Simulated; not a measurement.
MoSi2: single-point calculation

- system: MoSi2 (3 atoms in the cell)
- method: DFT, PBE, PAW with the program's default frozen-core files, scalar-relativistic, no spin polarisation

Its volume is 0.80 times that of the source entry. It belongs to a series of runs on one base structure; here: volume scaled by 0.8, to set the pressure. Figures and captions count atoms from 1; the log counts them from 0 in places.

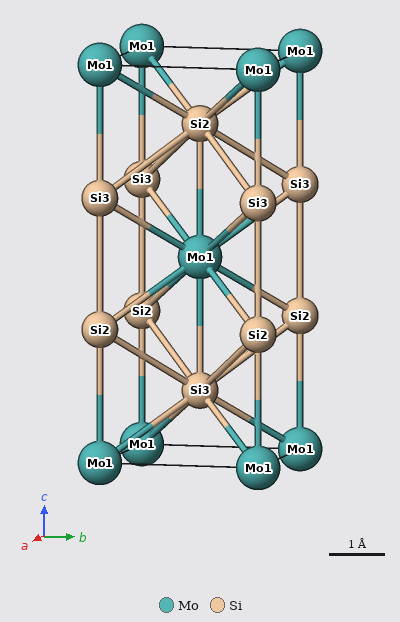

*The structure (ball-and-stick view of the cell 2 times as large as that of the calculation, set on its symmetry axes, seen slightly off an axis; atoms are numbered from 1 in the order of the input). An atom can appear more than once, as a periodic image.*

Near neighbours in the periodic cell (some may lie outside the picture): Mo has 10 Si at 2.43 to 2.45 Å; Si has 5 Mo at 2.43 to 2.45 Å and 5 Si at 2.41 to 2.45 Å.

## Input file
```yaml
crystal:
  lattice:
    - [-1.4929648692, 1.4929648692, 3.6548953702]
    - [1.4929648692, -1.4929648692, 3.6548953702]
    - [1.4929648692, 1.4929648692, -3.6548953702]
  atoms:
    - { symbol: Mo, position: [0.0, 0.0, 0.0] }
    - { symbol: Si, position: [0.3350603631, 0.3350603631, 0.0] }
    - { symbol: Si, position: [-0.3350603631, -0.3350603631, 0.0] }
kpoints:
  mp_grid: { grid: [15, 15, 15] }
scf:
  occupations: { method: fermi_dirac, width: 0.1 }
hamiltonian:
  xc: pbe
  pseudopotentials: { kind: paw }
output:
  forces: true
  stress: true
  eigenvalues: true
  write_density: true
  write_potential: true
  elf: true
  volumetric_format: npy
```

Launch command:
```bash
dft run input.yaml --threads 2 --pin off --max-ram 5120MiB --backend cpu --events-out ev --progress --plain --runs-dir out
```

## The program's output
```
Engine: dft, x86_64-unknown-linux-gnu
Pseudopotentials: kind: paw
Pseudopotential: Mo, paw, valence charge 14, recommended cutoff 420 eV (normal), Mo.paw
Pseudopotential: Si, paw, valence charge 4, recommended cutoff 420 eV (normal), Si.paw
Functional definition: PBE
  parameter kappa = 0.804
  parameter beta = 0.06672455060314922
  exchange = pbe_x(kappa = kappa, mu = beta*pi^2/3)
  correlation = pbe_c(beta = beta)
Crystal: 3 atoms, lattice volume = 32.586 Å³
Basis set: ecut = 420 eV, 593 PW (Γ), exchange–correlation on 60×60×60 points (8 copies of the dense FFT grid, shifted against one another)
Bands: 15, of which v1, the nominal top of the filled ones, is band 11 counted from 1 (10 counted from 0)
Symmetry: 16 space group operations
Space group: I4/mmm (ITA 139), of the structure as read, at distance tolerance 3.2e-5 Å
k-points: 288 of 3375
Non-local potential: Mo, projectors of the file, l = 0: 3, l = 1: 2, l = 2: 2, l = 3: 1
Non-local potential: Si, projectors of the file, l = 0: 2, l = 1: 2, l = 2: 2
PAW form: soft (Blöchl's): semilocal exchange-correlation on the pseudo side does not see the compensation charge
PAW one-centre angular grid: Mo, 590 points (default); XC on 64 Gauss nodes
PAW one-centre angular grid: Si, 110 points (default); XC on 64 Gauss nodes
Initial density: superposition of atomic densities (neutral atoms: chi_scale 0, normalization atom), corrected by the library's trained network
Initial wavefunctions: pseudopotential atomic-orbital guess
Functional: x = pbe(κ = 0.804, μ = 0.2195149727645171), c = pbe(β = 0.06672455060314922)
SCF iter   1: F=—  HF=-6227.562410 eV  |F-HF|=—  |Δ(HF+E_count)|=         —  Δρ=6.76e-3  dr2=1.12e-2  ethr=1.77e-3  ⟨swp⟩=5.1  Hψ=24887  notcnv=0
preconditioner: auto → Kerker (q_TF=auto, 2.555 Å⁻¹)  [metal: Δε(μ)=0.088 eV  Ē_g=9.207 eV  σ=0.100 eV  W_gap=0.21  n_scr=10 (ndim 8)  ℏωp=24.3 eV  f_vac=0.000  D(μ)=0.22/eV (n_scr^D=0)]
SCF iter   2: F=—  HF=-6227.560019 eV  |F-HF|=—  |Δ(HF+E_count)|=   2.39e-3  Δρ=3.94e-3  dr2=4.27e-3  ethr=5.11e-5  ⟨swp⟩=1.0  Hψ=6628  notcnv=0
SCF iter   3: F=—  HF=-6227.558760 eV  |F-HF|=—  |Δ(HF+E_count)|=   1.26e-3  Δρ=3.78e-4  dr2=3.20e-5  ethr=1.94e-5  ⟨swp⟩=2.3  Hψ=6330  notcnv=0
SCF iter   4: F=—  HF=-6227.558759 eV  |F-HF|=—  |Δ(HF+E_count)|=   5.03e-7  Δρ=1.23e-4  dr2=8.97e-6  ethr=1.45e-7  ⟨swp⟩=2.1  Hψ=6767  notcnv=0
SCF iter   5: F=—  HF=-6227.558758 eV  |F-HF|=—  |Δ(HF+E_count)|=   1.89e-6  Δρ=3.25e-5  dr2=2.20e-7  ethr=4.08e-8  ⟨swp⟩=2.3  Hψ=5983  notcnv=0
SCF iter   6: F=-6227.558758 eV  HF=-6227.558758 eV  |F-HF|=1.73e-11  |Δ(HF+E_count)|=   1.74e-8  Δρ=6.02e-6  dr2=6.48e-9  ethr=4.55e-10  ⟨swp⟩=8.0  Hψ=26745  notcnv=0
the search or the solves at the SCF's close seem to have found levels that the self-consistency loop had missed (the run counts 1). By its estimate they hold under 1e-12 electrons; where the run keeps them, the occupations were computed again with them
SCF 1 converged in 6 iterations: F = -6227.558758 eV  dr2 = 6.48e-9
  greatest PAW one-centre occupation: 0.998 electrons in one spin orbital (limit 2), on the Mo atom at site 0 (counted from 0), in its partial waves of l = 0
SCF converged after 6 iterations
Free energy (F): -6227.558758 eV
Harris-Foulkes:  -6227.558758 eV  (|F-HF|=1.73e-11)
Internal energy: -6227.551416 eV  (E = F + TS)
E sigma→0 (E₀):  -6227.555087 eV
Entropy (-TS):   -0.007342 eV (-2.447 meV/atom)
Fermi energy:    20.230629 eV
--- Per-component energies (eV) ---
  E_band       = 38.144474
  E_kinetic    = 554.918138
  E_local      = -1003.430991  (includes V_loc(G=0)·N_el)
  E_nonlocal   = 197.620024
  E_hartree    = 390.209657
  E_xc         = -306.836622
  E_vxc        = -339.872422  (∫ρ·V_xc dr)
  E_paw        = -4229.042427  (= ΣΔE_a)
  E_vpaw       = -151.510203  (= ΣTr[D̂ρ^β])
  E_aug_tail   = 0.000068  (compensation charges beyond the density's cutoff)
  E_ewald      = -1830.989262
  E_smearing   = -0.007342  (= −TS)
  E_closure    = -0.000000  (closes the sum)
  Σ components = -6227.558758   (vs F -6227.558758, Δ=0.00e0)
--- Forces (eV/Å), atoms counted from 1 ---
  atom   1  Mo     0.00000000    -0.00000000    -0.00000000
  atom   2  Si     0.00000000     0.00000000    -0.63810060
  atom   3  Si    -0.00000000     0.00000000     0.63810060
  max |Σ_I F_I| component: 1.11e-16 eV/Å
--- Stress (GPa, compression-positive) ---
       71.666176       0.000000       0.000000
        0.000000      71.666176       0.000000
       -0.000000       0.000000      82.186262
  P = ⅓ Tr σ = 75.1729 GPa (751.729 kbar)
--- Band table (eV; the first three rows and the last of 288) ---
  k-point 0: bands = ["-40.2109", "-14.5553", "-14.3143", "-14.3143", "5.1628", "12.4518", "16.0682", "17.0106", "17.0106", "17.2590", "20.7013", "22.6171", "24.4869", "24.4869", "24.9311"]
  k-point 1: bands = ["-40.2067", "-14.5503", "-14.3396", "-14.3348", "5.3309", "12.6094", "16.1503", "16.1673", "16.5292", "18.1440", "20.0290", "23.1886", "24.4103", "24.4200", "24.5943"]
  k-point 2: bands = ["-40.1949", "-14.5361", "-14.4084", "-14.3922", "5.8204", "13.0351", "15.3881", "15.5143", "16.3962", "18.6027", "18.8928", "23.9312", "24.2112", "24.4432", "24.8492"]
  k-point 287: bands = ["-40.2065", "-14.6250", "-14.3440", "-14.3164", "7.5975", "9.0369", "15.3628", "17.2775", "19.3395", "19.5040", "19.5863", "19.8836", "21.1677", "26.1332", "26.4621"]
```

## File rho_z.tsv
```
# z_ang	rho[e/angstrom^3]
# format = dft-planar-average/11
# lattice	-1.492964869	1.492964869	3.654895370
# lattice	1.492964869	-1.492964869	3.654895370
# lattice	1.492964869	1.492964869	-3.654895370
# sites	3
# site	42	0.000000000	0.000000000	0.000000000
# site	14	0.000000000	0.000000000	2.449221140
# site	14	0.000000000	0.000000000	-2.449221140
0.000000	1.000561e0
0.140697	9.937307e-1
0.281395	9.731344e-1
0.422092	9.387171e-1
0.562789	8.910672e-1
0.703486	8.319645e-1
0.844184	7.645907e-1
0.984881	6.932872e-1
1.125578	6.228914e-1
1.266275	5.578747e-1
1.406973	5.016513e-1
1.547670	4.562895e-1
1.688367	4.225350e-1
1.829064	3.999638e-1
1.969762	3.873380e-1
2.110459	3.833219e-1
2.251156	3.873380e-1
2.391854	3.999638e-1
2.532551	4.225350e-1
2.673248	4.562895e-1
2.813945	5.016513e-1
2.954643	5.578747e-1
3.095340	6.228914e-1
3.236037	6.932872e-1
3.376734	7.645907e-1
3.517432	8.319645e-1
3.658129	8.910672e-1
3.798826	9.387171e-1
3.939523	9.731344e-1
4.080221	9.937307e-1
```

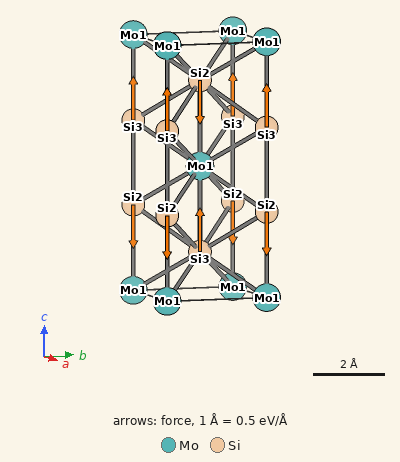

*Forces on the atoms as orange arrows (ball-and-stick view of the cell 2 times as large as that of the calculation, set on its symmetry axes, seen slightly off an axis; atoms are numbered from 1 in the order of the input).*

The largest act on Si2, Si3 (0.64 eV/Å). The geometry is not a stationary point of this energy.

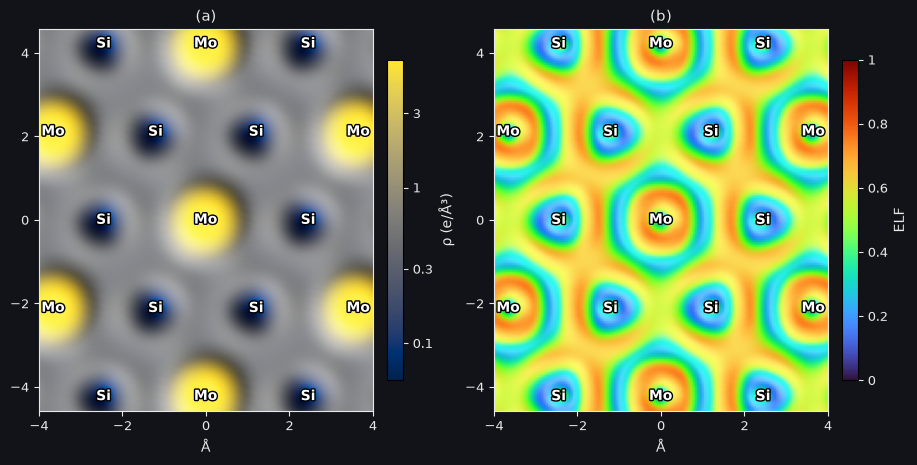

*(a) valence pseudo-density; (b) ELF on the (11̄0) plane of the conventional cell.*

The section cuts through Mo and Si sites. Si–Si (2.41 Å): ρ is about 0.44 e/Å³ halfway, a local maximum along the line; the ELF is about 0.55 at the midpoint. Si–Mo (2.43 Å): ρ at the midpoint is about 0.53 e/Å³; the ELF is about 0.40 at the midpoint. Away from the nuclei the density in this plane falls to 0.42 e/Å³ at its lowest. The strong features right at Mo lie inside the PAW spheres (semicore, d or f shells) and say nothing about bonding. Core electrons are frozen (PAW), so the fields are smoothed inside the atomic spheres.

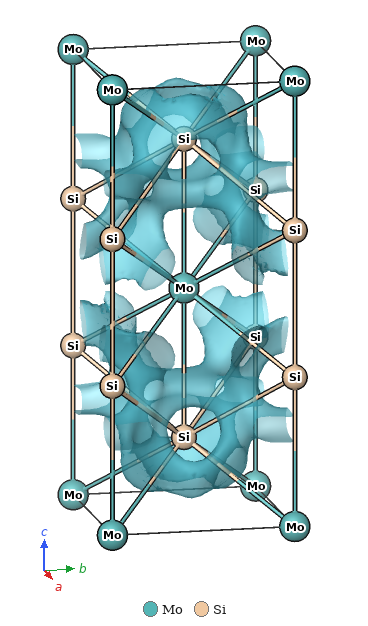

*Isosurface of the ELF at 0.6 (cyan), seen slightly off an axis. Only the valence region is drawn (cores and ρ < 0.01 e/Å³ removed). Sticks mark near contacts. The outline is the cell set on symmetry axes.*

The ELF exceeds this value in sheets that run through the cell in two directions, counted in one cell of 6 atoms. Profiles from the grid: Si–Si (2.41 Å): the ELF is about 0.55 at the midpoint. Si–Mo (2.43 Å): the ELF is about 0.40 at the midpoint.

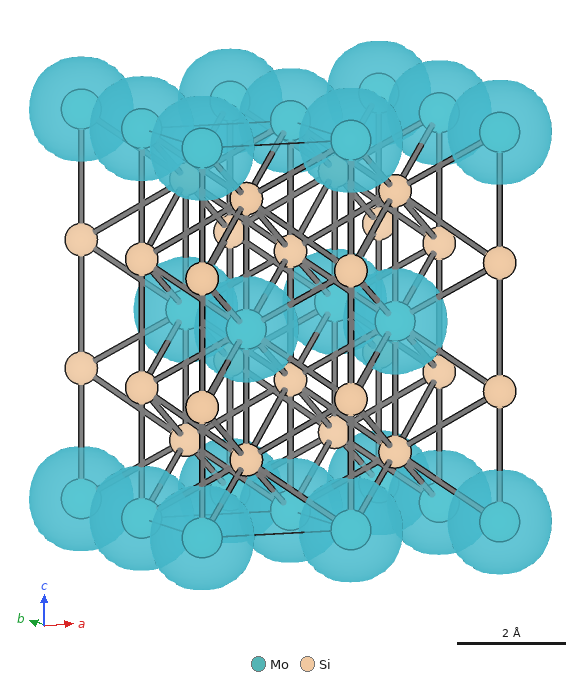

*Isosurface of the valence charge density (pseudo) at 0.8 e/Å³ (cyan), seen slightly off an axis. Sticks mark near contacts. The outline is the cell set on symmetry axes.*

At this value the density breaks into separate islands; it holds about 45 % of the electrons treated as valence (semicore included). It is pinched off along the Si–Si (2.41 Å) and Si–Mo (2.43 Å) contacts. On the grid the lowest density along these lines, outside the cores, is 0.44 e/Å³ (Si–Si, 2.41 Å) and 0.5 e/Å³ (Si–Mo, 2.43 Å).

## Summary

```csv
quantity,value
outcome,converged
space group (tolerance 0.01 Å),I4/mmm (139)
electrons treated,22
free energy,−6227.5588 eV
Fermi energy,20.231 eV
pressure,75.17 GPa
largest force (length of the vector),0.638 eV/Å
hardware,"2 threads of Intel Xeon @ 2.50GHz (Skylake/Cascade Lake), 189 GiB of memory available, shared host"
wall time,13 s (CPU time 25 s)
peak memory,0.45 GiB
```

The cell is under a pressure of 75 GPa at this level, so it is not at its equilibrium volume.
